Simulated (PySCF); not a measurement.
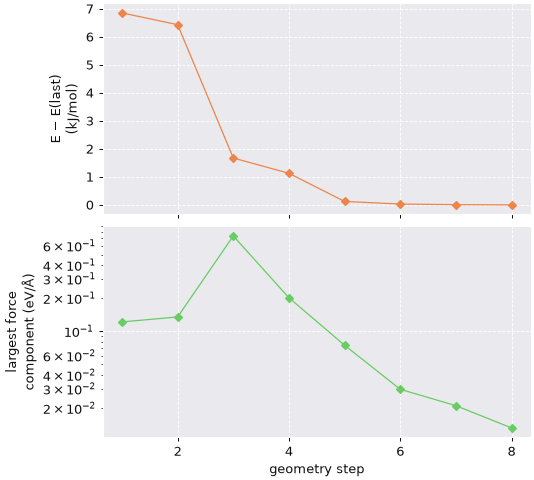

History of a geometry optimisation. The start has point group C2v, which is kept. A held symmetry can leave a saddle point.

MoH4 molecule; RKS-based PBE0, Mo x2c-TZVPall, H x2c-TZVPall; spin-free X2C-1e, Gaussian nucleus; density fitting in PySCF.

### How did it end, and what did it gain?

The optimisation met its thresholds at geometry 8, counting the start as the first. The energy fell by about 6.9 kJ/mol from the first step to the last. The largest force component goes from about 0.12 eV/Å at the start to 0.013 eV/Å at the end, with a peak of 0.74 eV/Å at step 3.

### By which step was nine tenths of the energy gained?

By step 5 of 8.

Timing: the PySCF run behind this (5 atoms in its input) needed 13 s of wall time on 4 threads (processor not recorded).
